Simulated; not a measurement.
# Ga3As2P (zincblende [001] superlattice): band gap by G0W0 on PBEsol, part 2 of 2

How far does one-shot GW move the PBEsol gap of Ga3As2P (zincblende [001] superlattice)?

PBEsol, then G0W0 on it, plane waves, PAW. Known limits of the many-body steps: finite bands, screening cutoff and k mesh; no spin-orbit coupling in G0W0; d shells not analysed; large ε∞ on the G0W0 mesh.

So far. Step 2 (The PBEsol band structure): Over mesh and path the gap is 0.823 eV, direct, at k = Γ.

### 3. G0W0 on the 4×4×2 mesh

G0W0 replaces the xc potential by a self-energy built once from the orbitals of the start. Levels are corrected in the window of bands that the input names, at points of the mesh.

This step: G0W0 on PBEsol, plane waves, PAW; PAW set soft_1.

input.yaml

```yaml
crystal:
  lattice:
    - [3.9526667531, 0.0, 0.0]
    - [0.0, 3.9526667531, 0.0]
    - [0.0, 0.0, 16.7187632196]
  atoms:
    - { symbol: Ga, position: [0.0, 0.0, 0.0395351084] }
    - { symbol: As, position: [0.5, 0.0, 0.1249220021] }
    - { symbol: Ga, position: [0.5, 0.5, 0.2101910291] }
    - { symbol: As, position: [0.0, 0.5, 0.2956087313] }
    - { symbol: Ga, position: [0.0, 0.0, 0.381024283] }
    - { symbol: As, position: [0.5, 0.0, 0.4664398346] }
    - { symbol: Ga, position: [0.5, 0.5, 0.5518575369] }
    - { symbol: As, position: [0.0, 0.5, 0.6371265638] }
    - { symbol: Ga, position: [0.0, 0.0, 0.7225134575] }
    - { symbol: P, position: [0.5, 0.0, 0.8017342396] }
    - { symbol: Ga, position: [0.5, 0.5, 0.881024283] }
    - { symbol: P, position: [0.0, 0.5, 0.9603143264] }
kpoints:
  mp_grid: { grid: [4, 4, 2] }
hamiltonian:
  xc: pbesol
  pseudopotentials: { kind: paw, paw: { folder: soft_1 }, xc_functional: pbe }
scf:
  occupations: { method: fixed }
gw:
  n_empty_bands: 1089
  ecut_chi: 150.0
  qp_bands: [v4, c4]
  qp_kpoints: band_edges
  screening: { model: contour_deformation }
```

Run with:

```
$ dft run input.yaml --threads 2 --pin off --max-ram 73728MiB --backend cuda --events-out ev --progress --plain --runs-dir out --devices 1 --max-vram 13GiB
```

Numbers of over 12 decimals in the logs are rounded to 6 here.

Log:

```text
GPUs: using 1 of 1 available (devices: 1).
[...]
GPU FFT provider: cuFFT
GPU libraries: cuBLAS 13.8.2, cuFFT 12.4.0, cuSOLVER 12.3.4
Crystal: 12 atoms, lattice volume = 261.207 Å³
Basis set: ecut = 420 eV, 5143 PW (Γ)
Bands: 89, of which v1, the nominal top of the filled ones, is band 74 counted from 1 (73 counted from 0)
Symmetry: 8 space group operations
[...]
k-points: 12 of 32
[...]
GPU buffer pool allocated for 87480 grid points (all kernels)
[...]
SCF iter   1: F=—  HF=-43196.361260 eV  |F-HF|=—  |Δ(HF+E_count)|=         —  Δρ=4.49e-2  dr2=6.34e0  ethr=3.10e-3  ⟨swp⟩=5.0  Hψ=3434  notcnv=0  defer=142
[...]
SCF iter  10: F=-43195.193753 eV  HF=-43195.193753 eV  |F-HF|=1.93e-8  |Δ(HF+E_count)|=   4.67e-7  Δρ=3.36e-6  dr2=2.96e-8  ethr=6.76e-11  ⟨swp⟩=12.8  Hψ=5215  notcnv=0
SCF 1 converged in 10 iterations: F = -43195.193753 eV  dr2 = 2.96e-8
[...]
NSCF: frozen V_eff on 12 k-points
the band table was solved once the SCF had ended and its energy, with any forces and stress, was formed, with the checks that follow a solve (4155 applications of the Hamiltonian). They found nothing against the state; the energy, forces and stress were not computed again (output.eigenvalues in the input reference)
[...]
G₀W₀ screening: q 1/12
[... further progress lines ...]
SCF converged after 10 iterations
Free energy (F): -43195.193753 eV
[...]
Internal energy: -43195.193753 eV  (E = F + TS)
E sigma→0 (E₀):  -43195.193753 eV
Fermi energy:    7.614773 eV
[...]
--- Band table (eV; the first three rows and the last of 12) ---
  k-point 0: bands = [... 70 lower, 6.6516, 7.5709, 7.6148, 7.6148, 8.4309, 8.8147, 8.8724, 9.1653, ... 11 higher]
  k-point 1: bands = [... 70 lower, 7.1373, 7.1373, 7.3856, 7.3856, 8.7684, 8.8563, 9.3529, 9.4134, ... 11 higher]
  k-point 2: bands = [... 70 lower, 6.7412, 6.7582, 6.7784, 7.3595, 9.2079, 9.2730, 9.4299, 9.9121, ... 11 higher]
  k-point 11: bands = [... 70 lower, 4.6353, 4.6679, 4.7111, 4.7111, 9.4406, 9.4406, 9.5921, 9.5921, ... 11 higher]
--- G₀W₀: contour deformation, 7 samples at zero and on the imaginary axis and 1 off it, 32 q-points, 1089 empty bands' worth ---
  eigenvalues of the whole cell's RPA ε∞ on this k-mesh (on a slab, of 1 + 4πα/V) = 19.4592, 25.1386, 25.1386; static W/v taken at q = 0 is 0.037099
  bands read: the sum over 1163 bands ends inside a degenerate multiplet in 1 slot, whose members it reads at an even weight; the widest, k=0: bands 1163 to 1164 (counted from 1) at 1/2 each
  gw.qp_kpoints: band_edges: 8 of 12 stored k-points solved, in 1 pass; an edge of the gap read off the rows below is read off those points alone
    valence top: of the k-points left out ik 6 came nearest to being solved in a further pass, in band 74 (counted from 1, as in the quasiparticle table): it holds the edge there only if its correction is more favourable than any solved in that band by at least 1.180 eV; those differ by 0.053 eV
    conduction bottom: of the k-points left out ik 6 came nearest to being solved in a further pass, in band 75 (counted from 1, as in the quasiparticle table): it holds the edge there only if its correction is more favourable than any solved in that band by at least 0.810 eV; those differ by 0.300 eV
    ik  band        ε_KS         Σx   Σc(E_QP)       V_xc       Z   E_QP_lin       E_QP  E_QP is
     0    71      6.6516   -16.2366     1.3900   -14.3179  0.7550     6.1124     6.1229  root
     0    72      7.5709   -16.5444     0.6788   -15.3913  0.7645     7.0903     7.0967  root
     0    73      7.6148   -16.9793     1.0665   -15.4009  0.7629     7.0944     7.1029  root
     0    74      7.6148   -16.9793     1.0665   -15.4009  0.7629     7.0944     7.1029  root
     0    75      8.4309   -11.7772    -3.7714   -15.8671  0.7753     8.7518     8.7495  root
     0    76      8.8147    -7.6698    -3.9610   -11.7613  0.7724     8.9455     8.9451  root
     0    77      8.8724    -6.8264    -3.8895   -10.7601  0.7795     8.9167     8.9166  root
     0    78      9.1653    -7.3350    -3.9162   -11.3280  0.7787     9.2423     9.2422  root
     1    71      7.1373   -16.6597     1.2230   -14.9166  0.7570     6.6079     6.6172  root
     1    72      7.1373   -16.6597     1.2230   -14.9166  0.7570     6.6079     6.6172  root
     1    73      7.3856   -16.6218     1.1080   -15.0050  0.7627     6.8683     6.8769  root
     1    74      7.3856   -16.6218     1.1080   -15.0050  0.7627     6.8683     6.8769  root
     1    75      8.7684    -7.5660    -3.9244   -11.6025  0.7741     8.8808     8.8805  root
     1    76      8.8563    -6.9773    -3.8784   -10.9082  0.7792     8.9088     8.9088  root
     1    77      9.3529   -10.7492    -3.7777   -14.7143  0.7649     9.5411     9.5403  root
     1    78      9.4134    -7.1165    -4.0068   -11.1966  0.7769     9.4869     9.4867  root
     2    71      6.7412   -16.1366     1.0357   -14.6078  0.7589     6.2402     6.2481  root
     2    72      6.7582   -16.4202     1.3814   -14.5054  0.7564     6.2142     6.2248  root
     2    73      6.7784   -16.1151     1.0283   -14.5927  0.7595     6.2764     6.2843  root
     2    74      7.3595   -16.8457     1.1770   -15.1484  0.7612     6.8300     6.8392  root
     2    75      9.2079    -9.4271    -3.9158   -13.5351  0.7715     9.4010     9.4002  root
     2    76      9.2730    -9.6407    -3.9103   -13.7460  0.7719     9.4689     9.4680  root
     2    77      9.4299    -8.0332    -4.0302   -12.2030  0.7740     9.5699     9.5695  root
     2    78      9.9121    -8.3794    -4.1519   -12.6786  0.7689    10.0599    10.0594  root
     3    71      6.6832   -16.0162     1.0897   -14.4299  0.7575     6.1785     6.1866  root
     3    72      6.7190   -16.0572     1.0527   -14.5088  0.7593     6.2153     6.2233  root
     3    73      7.0084   -16.6886     1.3049   -14.8543  0.7564     6.4690     6.4790  root
     3    74      7.2689   -16.7174     1.1989   -14.9984  0.7614     6.7395     6.7488  root
     3    75      9.3295    -8.7573    -4.0069   -12.9370  0.7707     9.5029     9.5022  root
     3    76      9.4308    -9.5910    -4.0276   -13.8330  0.7689     9.6463     9.6452  root
     3    77      9.4541    -8.8485    -4.0069   -13.0300  0.7720     9.6296     9.6288  root
     3    78      9.7666    -7.8834    -4.0625   -12.0599  0.7743     9.8809     9.8806  root
     4    71      6.5559   -16.3827     1.4762   -14.3618  0.7549     5.9999     6.0113  root
     4    72      6.5674   -16.4166     1.4808   -14.3909  0.7548     6.0110     6.0224  root
     4    73      6.5996   -16.4400     1.4720   -14.4246  0.7552     6.0449     6.0563  root
     4    74      6.6036   -16.4553     1.4721   -14.4388  0.7554     6.0478     6.0592  root
     4    75      9.2665    -9.7688    -3.9418   -13.9034  0.7690     9.4602     9.4593  root
     4    76      9.2687    -9.7822    -3.9357   -13.8997  0.7685     9.4512     9.4504  root
     4    77      9.3480    -9.8911    -3.9032   -13.9787  0.7712     9.5333     9.5325  root
     4    78      9.3492    -9.8744    -3.9163   -13.9867  0.7713     9.5460     9.5451  root
[...]
10    75      8.9772    -6.9746    -3.7394   -10.7330  0.7847     8.9962     8.9962  root
    10    76      8.9772    -6.9746    -3.7394   -10.7330  0.7847     8.9962     8.9962  root
    10    77      9.2072    -8.1290    -3.8078   -12.0395  0.7783     9.3101     9.3098  root
    10    78      9.2072    -8.1290    -3.8078   -12.0395  0.7783     9.3101     9.3098  root
    11    71      4.6353   -15.5438     2.0412   -12.9485  0.7298     4.0678     4.0812  root
    11    72      4.6679   -15.5367     2.0242   -12.9559  0.7307     4.0978     4.1114  root
    11    73      4.7111   -15.3320     1.9424   -12.8407  0.7333     4.1481     4.1623  root
    11    74      4.7111   -15.3320     1.9424   -12.8407  0.7333     4.1481     4.1623  root
    11    75      9.4406    -7.2218    -3.8570   -11.1143  0.7795     9.4761     9.4761  root
    11    76      9.4406    -7.2218    -3.8570   -11.1143  0.7795     9.4761     9.4761  root
    11    77      9.5921    -7.1434    -3.8767   -11.0432  0.7794     9.6150     9.6150  root
    11    78      9.5921    -7.1434    -3.8767   -11.0432  0.7794     9.6150     9.6150  root
```

Run time: 1.8 min. Hardware: 1 × NVIDIA H100 80GB HBM3 (shared by 6 runs) with 2 threads of AMD EPYC 7R13 (Zen 3), shared host; peak memory 4.7 GiB; 3.1 min of CPU time.

Numbers from this step:

```
bands summed                                    : 1163
RPA ε∞ on this mesh (eigenvalues)               : 19.46, 25.14, 25.14
plane waves in the screening matrix             : 1053
q-points in the mesh                            : 32
G0W0 gap over the corrected points              : 1.647 eV
k of the valence top                            : 0, 0, 0
k of the conduction bottom                      : 0, 0, 0
starting gap on the mesh                        : 0.8161 eV
Z at the valence top                            : 0.7629
Z at the conduction bottom                      : 0.7753
least direct G0W0 gap over the corrected points : 1.647 eV
```

Over 8 of 12 irreducible mesh points the G0W0 gap is 1.647 eV, direct, at k = Γ. The PBEsol gap of this run on the mesh is 0.816 eV. The two states that bound the G0W0 gap lie that far apart at the start, so the correction of the gap is 1.647 − 0.816 = +0.831 eV. The start of this run differs from the step before in mesh (6×6×2 and 4×4×2).

Labels follow the order of the start: v1 is the top filled band, c1 the lowest empty one; levels that stay degenerate share a row, the window can cut a multiplet, doubted levels are not marked in this list, bands outside the window were not corrected, and the list may be a part of the corrected levels. The levels before and after the correction (eV, zero at the valence-band top of each column):

```csv
,conduction bottom,valence top
Kohn-Sham,0.82,0.00
G0W0,1.65,0.00
```

```csv
,level,occupation,energy (eV)
Kohn-Sham,Γ v4,2,-0.963
Kohn-Sham,Γ v3,2,-0.044
Kohn-Sham,Γ v2-v1,2,0.000
Kohn-Sham,Γ c1,0,0.816
Kohn-Sham,Γ c2,0,1.200
Kohn-Sham,Γ c3,0,1.258
Kohn-Sham,Γ c4,0,1.551
G0W0,Γ v4,2,-0.980
G0W0,Γ v3,2,-0.006
G0W0,Γ v2-v1,2,0.000
G0W0,Γ c1,0,1.647
G0W0,Γ c2,0,1.842
G0W0,Γ c3,0,1.814
G0W0,Γ c4,0,2.139
```

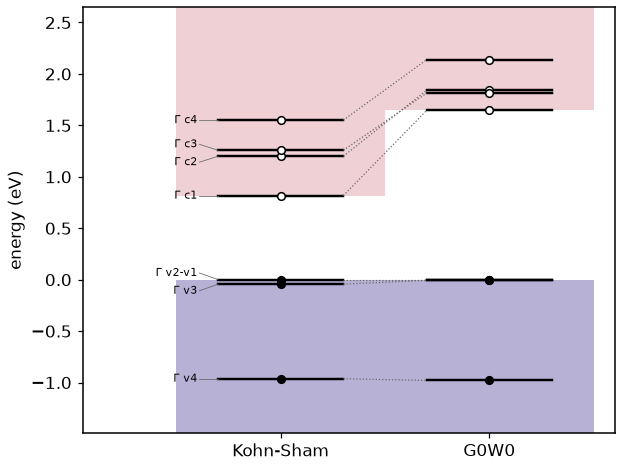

Levels before and after the correction. Shaded: valence and conduction bands. Filled marks are occupied levels, open marks empty ones.

The parts of the quasiparticle energy for the two states that bound the G0W0 gap, in eV on the run's own scale (QP = start + Σx + Σc − Vxc, with Σc at the quasiparticle energy):

```csv
edge,k,band,start,Σx,Σc,Vxc,Z,QP
valence top,Γ,73,7.615,−16.979,1.067,−15.401,0.763,7.103
conduction bottom,Γ,75,8.431,−11.777,−3.771,−15.867,0.775,8.749
```

### 4. Spin-orbit coupling

This run has two-component orbitals with spin-orbit coupling.

This step: DFT, PBEsol with spin-orbit coupling, plane waves, PAW; PAW set soft_1.

Edit input.yaml of step 3 so:

```diff
@@ -19,13 +19,22 @@
 kpoints:
-  mp_grid: { grid: [4, 4, 2] }
+  mp_grid: { grid: [6, 6, 2] }
+  band_path:
+    path:
+      - [0.0, 0.0, 0.0]
+      - [0.0, 0.5, 0.0]
+      - [0.5, 0.5, 0.0]
+      - [0.0, 0.0, 0.5]
+      - [0.0, 0.5, 0.5]
+      - [0.5, 0.5, 0.5]
+    npoints: 1
 hamiltonian:
   xc: pbesol
-  pseudopotentials: { kind: paw, paw: { folder: soft_1 }, xc_functional: pbe }
+  pseudopotentials: { kind: paw_fr, paw: { folder: soft_1 }, xc_functional: pbe }
 scf:
-  occupations: { method: fixed }
-gw:
-  n_empty_bands: 1089
-  ecut_chi: 150.0
-  qp_bands: [v4, c4]
-  qp_kpoints: band_edges
-  screening: { model: contour_deformation }
+  occupations: { method: fermi_dirac, width: 0.02 }
+  n_extra_bands: 16
+magnetization:
+  noncollinear: true
+  spin_orbit: true
+output:
+  eigenvalues: true
```

Log:

```text
[...]
GPUs: using 1 of 1 available (devices: 1).
[...]
non-collinear run that drives no moment, with spin-orbit: no starting moment large enough to seed its density (crystal.atoms[].spin), no starting occupations that ask for one, no magnetisation constraint and no magnetic field, so the semilocal B_xc is pinned to zero
[...]
GPU FFT provider: cuFFT
GPU libraries: cuBLAS 13.8.2, cuFFT 12.4.0, cuSOLVER 12.3.4
Crystal: 12 atoms, lattice volume = 261.207 Å³
Basis set: ecut = 420 eV, 5143 PW (Γ)
Bands: 164, of which v1, the nominal top of the filled ones, is band 148 counted from 1 (147 counted from 0)
Symmetry: 8 space group operations + 8 with time reversal
[...]
k-points: 20 of 72
Projection manifold: j_resolved (fully-relativistic pseudo-atomic orbitals)
[...]
GPU buffer pool allocated for 87480 grid points (all kernels)
[...]
SCF iter   1: F=—  HF=-43197.573475 eV  |F-HF|=—  |Δ(HF+E_count)|=         —  Δρ=4.44e-2  dr2=6.24e0  dr2_m=0.00e0 (ungated)  ethr=3.10e-3  |M|=0.00e0 ∫|m|=0.00e0 μB  |m|>n=0.0e0 m-floor=0.0e0 τ_xc=0.0e0  β_m=0.30  ⟨swp⟩=6.8  Hψ=15887  notcnv=0  defer=4
[...]
spin=Noncollinear: Resta preconditioning applied to the charge; magnetization (m_x, m_y, m_z) channels mix plain (no charge-response kernel on spin).
SCF iter   2: F=—  HF=-43196.892711 eV  |F-HF|=—  |Δ(HF+E_count)|=   6.81e-1  Δρ=3.24e-2  dr2=2.11e0  dr2_m=0.00e0 (ungated)  ethr=3.10e-3  |M|=0.00e0 ∫|m|=0.00e0 μB  |m|>n=0.0e0 m-floor=0.0e0 τ_xc=0.0e0  β_m=0.57  ⟨swp⟩=2.0  Hψ=4083  notcnv=0  defer=145
[...]
SCF iter  11: F=-43196.426210 eV  HF=-43196.426210 eV  |F-HF|=3.22e-9  |Δ(HF+E_count)|=   4.95e-8  Δρ=1.77e-6  dr2=6.41e-9  dr2_m=0.00e0 (ungated)  ethr=4.81e-11  |M|=0.00e0 ∫|m|=0.00e0 μB  |m|>n=0.0e0 m-floor=0.0e0 τ_xc=0.0e0  ⟨swp⟩=3.1  Hψ=8976  notcnv=0
SCF 1 converged in 11 iterations: F = -43196.426210 eV  dr2 = 6.41e-9
[...]
SCF converged after 11 iterations
Magnetization: |M| = 0.0000 μB,  M = (+0.0000, +0.0000, +0.0000) μB
Absolute magnetization: 0.0000 μB (∫|m|)
  site 0: m = (+0.0000, +0.0000, +0.0000) μB, |m| = 0.0000 μB  (R = 0.98 Å)
  site 1: m = (+0.0000, +0.0000, +0.0000) μB, |m| = 0.0000 μB  (R = 1.01 Å)
  site 2: m = (+0.0000, +0.0000, +0.0000) μB, |m| = 0.0000 μB  (R = 1.01 Å)
  site 3: m = (+0.0000, +0.0000, +0.0000) μB, |m| = 0.0000 μB  (R = 1.01 Å)
  site 4: m = (+0.0000, +0.0000, +0.0000) μB, |m| = 0.0000 μB  (R = 1.01 Å)
  site 5: m = (+0.0000, +0.0000, +0.0000) μB, |m| = 0.0000 μB  (R = 1.01 Å)
  site 6: m = (+0.0000, +0.0000, +0.0000) μB, |m| = 0.0000 μB  (R = 1.01 Å)
  site 7: m = (+0.0000, +0.0000, +0.0000) μB, |m| = 0.0000 μB  (R = 1.01 Å)
  site 8: m = (+0.0000, +0.0000, +0.0000) μB, |m| = 0.0000 μB  (R = 0.98 Å)
  site 9: m = (+0.0000, +0.0000, +0.0000) μB, |m| = 0.0000 μB  (R = 0.98 Å)
  site 10: m = (+0.0000, +0.0000, +0.0000) μB, |m| = 0.0000 μB  (R = 0.98 Å)
  site 11: m = (+0.0000, +0.0000, +0.0000) μB, |m| = 0.0000 μB  (R = 0.98 Å)
Free energy (F): -43196.426210 eV
[...]
Internal energy: -43196.426210 eV  (E = F + TS)
E sigma→0 (E₀):  -43196.426210 eV
Fermi energy:    8.059539 eV
[...]
--- Band table (eV; the first three rows and the last of 20) ---
  k-point 0: bands = [... 144 lower, 7.6602, 7.6602, 7.6922, 7.6922, 8.4232, 8.4232, 8.8127, 8.8127, ... 12 higher]
  k-point 1: bands = [... 144 lower, 7.2875, 7.2875, 7.4587, 7.4587, 8.7660, 8.7660, 8.8550, 8.8550, ... 12 higher]
  k-point 2: bands = [... 144 lower, 6.8637, 6.8794, 7.5019, 7.5035, 9.1364, 9.1368, 9.5880, 9.5923, ... 12 higher]
  k-point 19: bands = [... 144 lower, 4.7133, 4.7133, 4.7258, 4.7258, 9.4222, 9.4222, 9.4478, 9.4478, ... 12 higher]
```

The job ended after 12 s (1 × NVIDIA H100 80GB HBM3 (shared by 6 runs) with 2 threads; peak memory 1.2 GiB).

Numbers from this step:

- gap: 0.7309 eV
- valence top at: Γ
- conduction bottom at: Γ
- least direct gap: 0.7309 eV

Over mesh and listed points the gap is 0.731 eV, direct, at k = Γ. PBEsol+SOC against PBEsol: 0.731 − 0.823 = −0.092 eV, with the same mesh, set of files (read in its fully relativistic form for the spin-orbit run) and cutoff, and both edges at the same k points. The spin-orbit run sees mesh and listed points alone, so its gap is an upper bound: the coupling can move an edge off these points, the more so as this crystal has no centre of inversion, and the change over the zone, its sign included where it is small, is not known.

### 5. The runs together

Each gap is the least one over the points named; times are wall times on shared hosts, not benchmarks. A G0W0 time includes the run's own self-consistent start. Runs with listed points see these and the mesh alone, so an edge that moves elsewhere is missed. Rows marked * are further runs, not shown as steps, whose inputs differ from the G0W0 step on the same start in the columns given; solver thresholds can differ too.

```csv
level,mesh,"files, cutoff","bands summed, screening",points,gap (eV),valence top,conduction bottom,least direct gap (eV),time
PBEsol,6×6×2,"soft_1 PAW, 420 eV",-,mesh and path,0.823,Γ,Γ,0.823,11 s
PBEsol+SOC,6×6×2,"soft_1 PAW, 420 eV",-,mesh and listed points,0.731,Γ,Γ,0.731,12 s
G0W0@PBEsol*,4×4×2,"soft_1 PAW, 420 eV","349, 60 eV",8 of 12 irreducible mesh points,1.611,Γ,Γ,1.611,18 s
G0W0@PBEsol,4×4×2,"soft_1 PAW, 420 eV","1163, 150 eV",8 of 12 irreducible mesh points,1.647,Γ,Γ,1.647,1.8 min
```

### 6. Summary of results

```yaml
pbesol_gap_over_mesh_and_path: 0.823 eV, direct, at k = Γ
g0w0_pbesol_gap_over_8_of_12_irreducible_mesh_points: 1.647 eV, direct, at k = Γ
pbesol_soc_gap_over_mesh_and_listed_points: 0.731 eV
gw_settings: 4×4×2 mesh, 1089 empty bands, screening to 150 eV, PAW set soft_1 files
known_limits: finite bands, screening cutoff and k mesh; no spin-orbit coupling in G0W0; d shells not analysed; large ε∞ on the G0W0 mesh
```

Over 8 of 12 irreducible mesh points the G0W0 gap is 1.647 eV, direct, at k = Γ. The PBEsol gap of this run on the mesh is 0.816 eV. The two states that bound the G0W0 gap lie that far apart at the start, so the correction of the gap is 1.647 − 0.816 = +0.831 eV. The valence state moves by 7.103 − 7.615 = −0.512 eV and the conduction state by 8.749 − 8.431 = +0.318 eV, on the run's own scale; with 349 bands the edge states move by −0.110 and +0.244 eV, so the split between the edges depends on the bands and cutoff. Both edges that PBEsol shows over mesh and path lie at k points where levels were corrected. Levels at other points were not corrected, so a lower G0W0 gap elsewhere in the zone is not ruled out. From 349 bands and 60 eV to 1163 bands and 150 eV the gap moves by 1.647 − 1.611 = +0.036 eV; bands and screening cutoff rise together, so their parts are not told apart. The states that bound the gap change along the series, so no limit is drawn and it is not known. PBEsol+SOC against PBEsol: 0.731 − 0.823 = −0.092 eV, with the same mesh, set of files (read in its fully relativistic form for the spin-orbit run) and cutoff, and both edges at the same k points. The spin-orbit run sees mesh and listed points alone, so its gap is an upper bound: the coupling can move an edge off these points, the more so as this crystal has no centre of inversion, and the change over the zone, its sign included where it is small, is not known. What spin-orbit coupling does to the G0W0 levels was not computed, so no sum with the G0W0 gap is formed. The G0W0 runs are scalar-relativistic. One-shot GW is known to converge slowly in bands for compounds with shallow d shells. The cell holds Ga; the filling of the d shell and its place against the gap were not analysed here. The largest eigenvalue of the RPA ε∞ is large: 25 in G0W0@PBEsol (4×4×2, 1163 bands) and 25 in G0W0@PBEsol (4×4×2, 349 bands). A coarse mesh can overstate it where a direct gap is narrow; the runs shown don't test that. No pair of G0W0 runs that differ in the mesh alone is shown (4×4×2 is a supercell whose nearest images lie 16 Å apart), so the error from the mesh is not known here. G0W0 is shown with one set of atomic data (soft_1 PAW), so the error from the files is not known here.

[Paths, hosts, dates, memory and timing lines, banners, echoed tables and standing remarks are left out of the program output.]

[Logs are printed without paths, hosts, clocks, repeated set-up lines and the standing remarks that a program may print on its own settings, such as how far it seeks lower states.]

[Runs of the session that timed out or met a known fault of the program may be left out.]

[Cells called generated may have been cut or substituted from an entry of the Crystallography Open Database or the Materials Project.]

[Hosts, paths, dates, database ids (printed as entryN), source tags and the programs' standing remarks are cut or masked in the printed files.]

[Where an RPA ε∞ is given, it is that of the G0W0 mesh and is not shown converged in it. Names of k-points follow the symmetry that the program found, which can be lower than the space group named. Band edges on a path are those of the sampled points; other points can move an edge, and change direct to indirect where valleys lie close.]

[Hybrid gaps are those of their k-mesh and are not shown converged in it.]
